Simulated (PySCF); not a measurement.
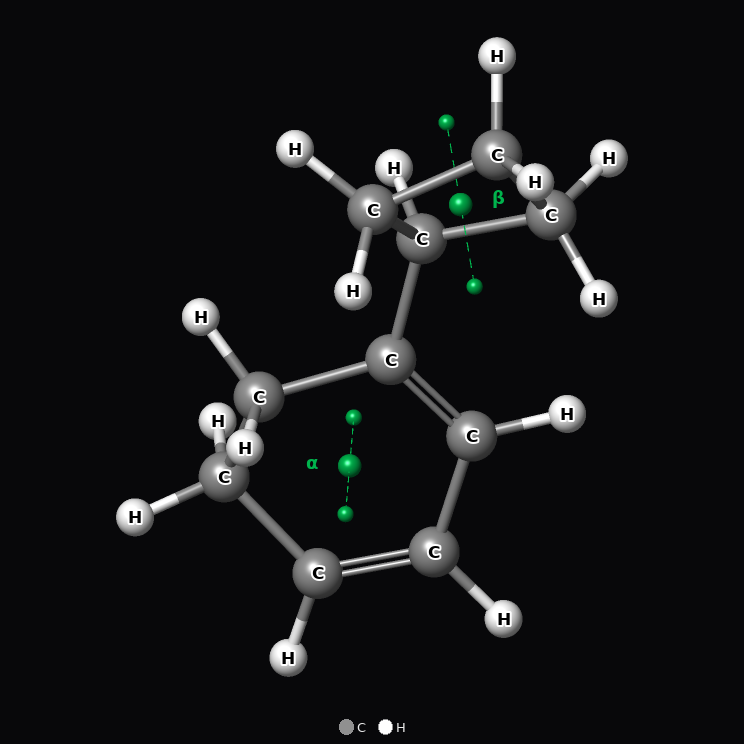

The small points mark where nucleus-independent chemical shifts (NICS) were computed: at the centre of each lettered ring and 1 Å above and below it. The geometry was computed by an optimisation with GFN2-xTB. No frequency run is at hand to confirm it as a minimum. Level of theory: GIAO PBE0/pcSseg-1 NMR shielding, non-relativistic, gas phase (PySCF 2.14.0).

Give NICS(0), NICS(1) and the out-of-plane component NICS(1)zz for each ring (means of the two sides).

```tsv
ring	members	NICS(0)	NICS(1)	NICS(1)zz
α	C6	1.6	−1.5	3.2
β	C4	−0.5	−0.5	4.8
```

Values in ppm.

> What do the values say about the ring currents?

Ring α: weak, as in a non-aromatic ring. NICS is one index among several.

The PBE0/pcSseg-1 NMR shielding run behind this (24 atoms in its input) took 53 s of wall time on one thread of Arm Neoverse V1, with a peak memory of 1.1 GiB. The host was shared, so the time is rough.
